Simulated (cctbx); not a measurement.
# Structure factors of BaZn: free atoms against the crystal

BaZn in the cubic space group Pm3̄m; a = 4.123 Å. Static structure factors of the conventional cell, from a PBE density from GPAW (a 450 eV cutoff and 6 × 6 × 6 k-points), are set against those of free spherical atoms at the same places. The cell and the atoms were relaxed with PBE first. The right panel gives the relative changes of the structure factors for X-rays and for electrons, without the weakest reflections.

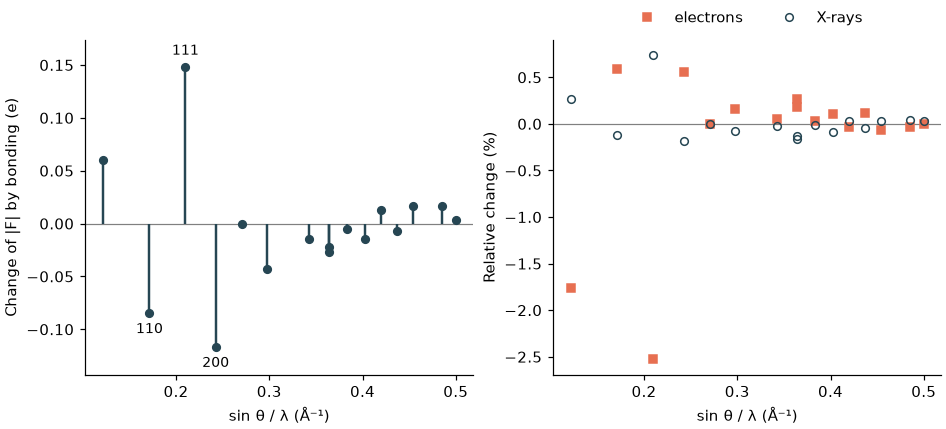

Among the reflections shown the largest change is on 111: |F| goes from 20.13 to 20.28 e, a change of +0.7 %. Past 0.34 Å⁻¹ no reflection shown changes by more than 0.03 e. Bonding rearranges the outer electrons, which are spread out and therefore scatter to small angles alone. Electrons feel the nuclei and the electrons together, and at low angles the two nearly cancel, so the same change of density weighs more: for electrons the structure factor of 111 changes by −2.5 %, for X-rays by 0.7 %.

| reflection | d (Å) | free atoms (e) | crystal (e) | change (e) |
| --- | --- | --- | --- | --- |
| 100 | 4.123 | 22.57 | 22.63 | 0.060 |
| 110 | 2.916 | 71.73 | 71.65 | −0.085 |
| 111 | 2.381 | 20.13 | 20.28 | 0.148 |
| 200 | 2.062 | 64.56 | 64.44 | −0.117 |
| 210 | 1.844 | 18.63 | 18.63 | 0.000 |
| 211 | 1.683 | 59.47 | 59.43 | −0.043 |
| 220 | 1.458 | 55.56 | 55.55 | −0.015 |
| 221 | 1.374 | 16.96 | 16.94 | −0.022 |

Whether BaZn takes this structure at room conditions isn't tested here.

Unless a measurement is named, the values are calculated.

Measured cost of this study's runs, whether or not they are used above (BaZn), on shared hosts:

| program | run | level | atoms | k-mesh | cutoff | hardware | wall time |
| --- | --- | --- | --- | --- | --- | --- | --- |
| GPAW | SCF and density | PBE | 2 | 6×6×6 | 450 eV | 4 MPI ranks of Arm Neoverse N1 | 10 s |
| cctbx | structure factors | – | – | – | – | 1 thread of Arm Neoverse N1 | 0.59 s |

Each time is that of one step. Some steps read the files of earlier runs, which need not all be listed here.
